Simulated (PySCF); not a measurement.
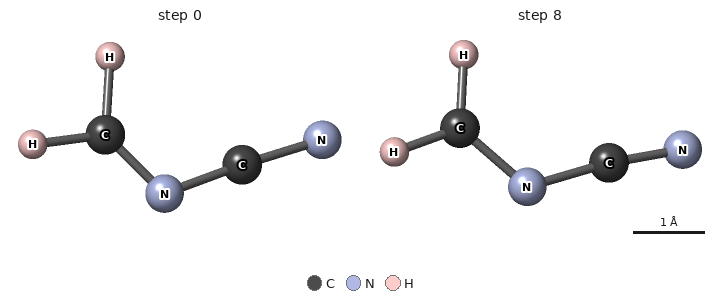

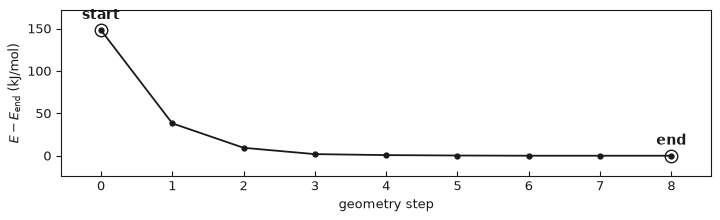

First and last geometry of a relaxation of C₂H₂N₂, with the history of the run. The picture is a ball-and-stick view, seen at a tilt.

The start comes from MMFF94s. Its atoms were then displaced at random by about 0.03 Å.

Method: PBE0-D3(BJ)/def2-SVP geometry optimisation, gas phase (PySCF). 

**What do the curves and the structures tell?**

It converged. After 8 geometry steps the energy has fallen by 148.1 kJ/mol. The largest move after the best rigid fit is that of an N atom, 0.14 Å. Largest moves by element: N 0.14 Å, C 0.12 Å, H 0.11 Å. Among the contacts that change: C–N 1.305 → 1.163 Å, C–N 1.186 → 1.273 Å, C–H 1.173 → 1.103 Å, C–H 1.142 → 1.097 Å. Bond angles that change, for instance: H–C–H 107.2° → 118.1°, C–N–C 113.6° → 121.5°, N–C–H 125.3° → 118.2°.

Time and hardware: the PBE0-D3(BJ)/def2-SVP geometry optimisation behind this (6 atoms in its input) took 9.8 s on one thread of Arm Neoverse V1, with a peak memory of 0.28 GiB. The host was shared, so the time is rough.
